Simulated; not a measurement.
# States layer by layer in F/Cr(100)

The density of states of F/Cr(100), projected onto the atoms of each layer (PBEsol, 5 × 5 k-points in the plane). Symbols along the top name the layers, the dashed line is the Fermi level. The brightest or darkest 1 % of values share one colour.

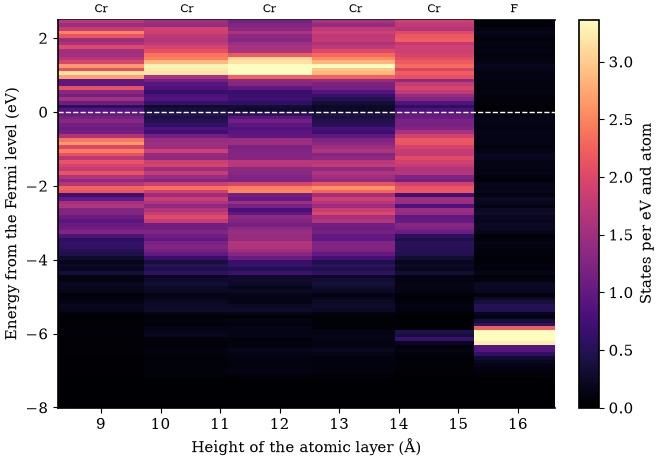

The filled F states in this window gather around −6.2 eV: 85 % of them lie within 0.75 eV of it. Within 1 eV of the Fermi level the Cr layers at 9.0 and 14.6 Å have the most states, 1.46 per eV and atom, and the F layer at 15.9 Å (one atom a cell, where full layers have four) the fewest, 0.11. There is one F atom to 33.2 Å² of surface. F sits on the upper face alone, in hollows; whether it would rather sit elsewhere isn't told here. The lower face is bare. Only some of the empty bands were computed, so the map stops below the last of them and may lack states near its top.

Run time: 14 min on 4 threads of Arm Neoverse V2, shared host (relaxation of atoms and DOS, PBEsol, spin-polarised, Cr20F, 21 atoms, k-mesh 5×5×1, cutoff 420 eV).
